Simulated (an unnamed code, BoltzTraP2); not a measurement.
The same kind of calculation was made for two systems.

**A.** K3OF (invented, antiperovskite type), space group Pm-3m.

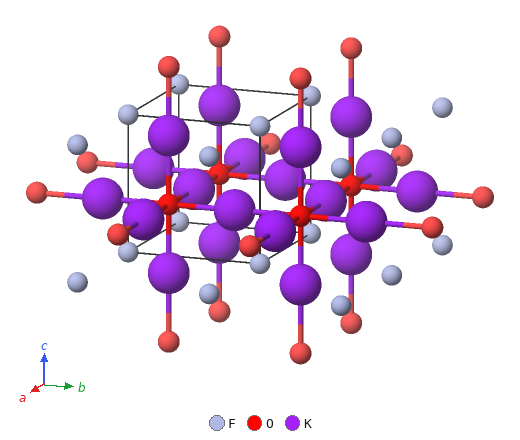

The structure (fluorine light blue, oxygen red, potassium purple). 2×2×1 cells are drawn. Some periodic images of atoms are drawn too.

```xyz
5
Lattice="5.0419 0.0000 0.0000 0.0000 5.0419 0.0000 0.0000 0.0000 5.0419" Properties=species:S:1:pos:R:3 pbc="T T T"
F     0.0000    0.0000    0.0000
O     2.5210    2.5210    2.5210
K     2.5210    2.5210    0.0000
K     2.5210    0.0000    2.5210
K     0.0000    2.5210    2.5210
```

Method: DFT PBEsol, scalar-relativistic, plane waves, PAW (unnamed code). Run with cutoff 420 eV, 6×6×6 k-mesh, Gaussian occupations, smearing width 0.01 eV, band mesh 10×10×10. Semilocal functionals usually give gaps that are too small, and light masses that are too light along with them. The structure was built on a prototype and is not known to exist; its stability against other structures was not tested. Without spin–orbit coupling the valence top is threefold; the coupling would split off one band and change the heavy-hole masses.

**B.** RbZnBr3 (invented, started as perovskite), space group Pm-3m.

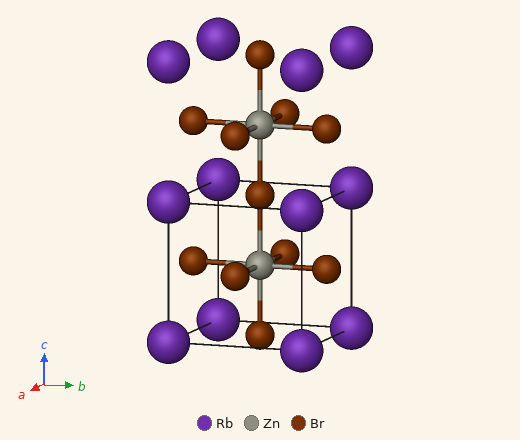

The structure (rubidium purple, zinc grey, bromine brown). 1×1×2 cells are drawn.

The structure is cubic, space group Pm-3m (No. 221). Conventional cell: a = 5.199 Å, b = 5.199 Å, c = 5.199 Å, α = 90.00°, β = 90.00°, γ = 90.00°. Rb has 12 Br at 3.68 Å nearest. Nearest to Zn lie 6 Br at 2.60 Å. Nearest to Br lie 2 Zn at 2.60 Å and 4 Rb at 3.68 Å. Farther neighbours and most contacts between anions are not listed.

```
Rb Zn Br
1.0
     5.19938    0.00000    0.00000
     0.00000    5.19938    0.00000
     0.00000    0.00000    5.19938
Rb Zn Br
1 1 3
Direct
  0.00000 0.00000 0.00000
  0.50000 0.50000 0.50000
  0.50000 0.50000 0.00000
  0.50000 0.00000 0.50000
  0.00000 0.50000 0.50000
```

Level of theory: DFT PBEsol, scalar-relativistic, plane waves, PAW, in the unnamed code. Settings: cutoff 420 eV, 8×8×8 k-mesh, Gaussian occupations, smearing width 0.01 eV, band mesh 10×10×10. The valence top is 3-fold degenerate, so holes have several branches whose masses depend on direction. Spin–orbit coupling, left out here, would split a branch off, which lowers the hole density of states and the p-type Seebeck coefficient. Spin–orbit coupling is left out, which can shift and split bands of the heavier elements.

**Figure 1.**

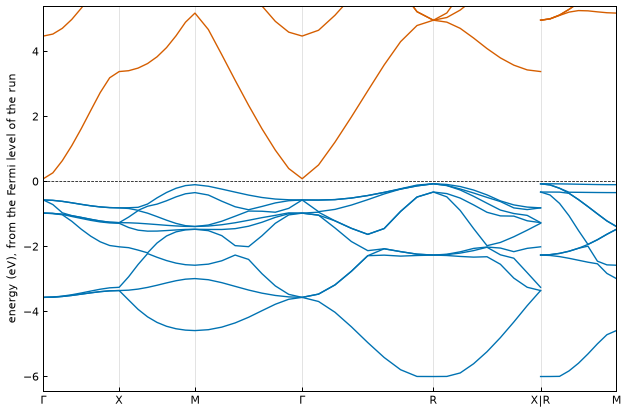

**Figure 2.**

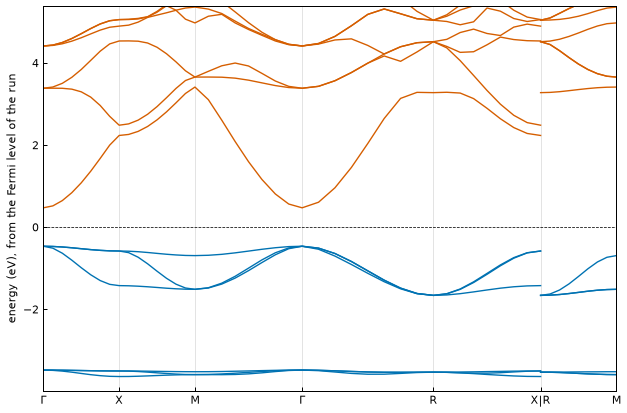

Both figures show the electronic bands. Which belongs to which system?

The gap on the path is the lowest of the two in figure 1. A larger difference of electronegativity makes bonds more ionic and tends to widen the gap: it is 3.2 in A and 2.1 in B. Figure 1 is B, RbZnBr3 (invented, started as perovskite). On this path the gap is indirect, 0.15 eV, with the valence top at R and the conduction bottom at Γ. The least direct gap is 0.65 eV. Figure 2 is A, K3OF (invented, antiperovskite type). On this path the gap is direct, 0.94 eV, with the valence top at Γ and the conduction bottom at Γ.

Measured cost of this study's runs, whether or not they are used above (5 atoms), all on 4 threads of Intel Xeon Platinum 8488C (Sapphire Rapids), shared host:

| program | run | level | formula | k-mesh | cutoff | dense mesh | runs | wall time |
| --- | --- | --- | --- | --- | --- | --- | --- | --- |
| unnamed code | SCF | PBEsol | RbZnBr3; K3OF | 4×4×4 to 6×6×6 | 420 eV | – | 5 | 0.7 to 6.9 s each |
| unnamed code | cell relaxation | PBEsol | RbZnBr3; K3OF | 6×6×6 to 8×8×8 | 420 eV | – | 6 | 1.8 to 9.6 s each |
| unnamed code | SCF, dense-mesh levels and bands, from a saved state | PBEsol | RbZnBr3; K3OF | 6×6×6 to 8×8×8 | 420 eV | 10×10×10 | 2 | 2.5 to 3.5 s each |
| unnamed code | SCF and states at listed k-points, from a saved state | PBEsol | RbZnBr3; K3OF | 6×6×6 to 8×8×8 | 420 eV | – | 2 | 2.9 to 4 s each |
| BoltzTraP2 | BoltzTraP2 interpolation and integration | PBEsol | RbZnBr3; K3OF | – | – | 10×10×10 | 2 | 3.4 to 3.9 s each |
| unnamed code | SCF and states at listed k-points | PBEsol | RbZnBr3; K3OF | 4×4×4 to 6×6×6 | 420 eV | – | 12 | 0.8 to 2.4 s each |
| unnamed code | DFPT phonons | PBEsol | RbZnBr3; K3OF | 6×6×6 to 8×8×8 | 420 eV | – | 2 | 35 to 75 s each |
| unnamed code | SCF | PBE, spin-orbit | RbZnBr3 | 8×8×8 | 420 eV | – | 1 | 13 s |
| unnamed code | SCF, dense-mesh levels and bands, from a saved state | PBE, spin-orbit | RbZnBr3 | 8×8×8 | 420 eV | 8×8×8 | 1 | 34 s |
| unnamed code | SCF and states at listed k-points, from a saved state | PBE, spin-orbit | RbZnBr3 | 8×8×8 | 420 eV | – | 1 | 56 s |
| BoltzTraP2 | BoltzTraP2 interpolation and integration | PBE, spin-orbit | RbZnBr3 | – | – | 8×8×8 | 1 | 4.6 s |
| unnamed code | SCF | r2SCAN | RbZnBr3 | 8×8×8 | 500 eV | – | 1 | 4.1 s |
| unnamed code | SCF, dense-mesh levels and bands, from a saved state | r2SCAN | RbZnBr3 | 8×8×8 | 500 eV | 8×8×8 | 1 | 6.4 s |
| unnamed code | SCF and states at listed k-points, from a saved state | r2SCAN | RbZnBr3 | 8×8×8 | 500 eV | – | 1 | 9.7 s |
| BoltzTraP2 | BoltzTraP2 interpolation and integration | r2SCAN | RbZnBr3 | – | – | 8×8×8 | 1 | 3.5 s |
| unnamed code | SCF | – | K3OF | 6×6×6 | 500 eV | – | 1 | 2.4 s |
| unnamed code | SCF, dense-mesh levels and bands, from a saved state | – | K3OF | 6×6×6 | 500 eV | 10×10×10 | 1 | 4.7 s |
| unnamed code | SCF and states at listed k-points, from a saved state | – | K3OF | 6×6×6 | 500 eV | – | 1 | 5 s |
| BoltzTraP2 | BoltzTraP2 interpolation and integration | – | K3OF | – | – | 10×10×10 | 1 | 4.2 s |

[Launcher and loader lines and one remark on files are left out of these logs.]

[Logs are printed without paths, hosts, clocks, repeated set-up lines and the standing remarks that a program may print on its own settings, such as how far it seeks lower states.]

[Hosts, paths, dates, database ids (printed as entryN), source tags and the programs' standing remarks are cut or masked in the printed files.]
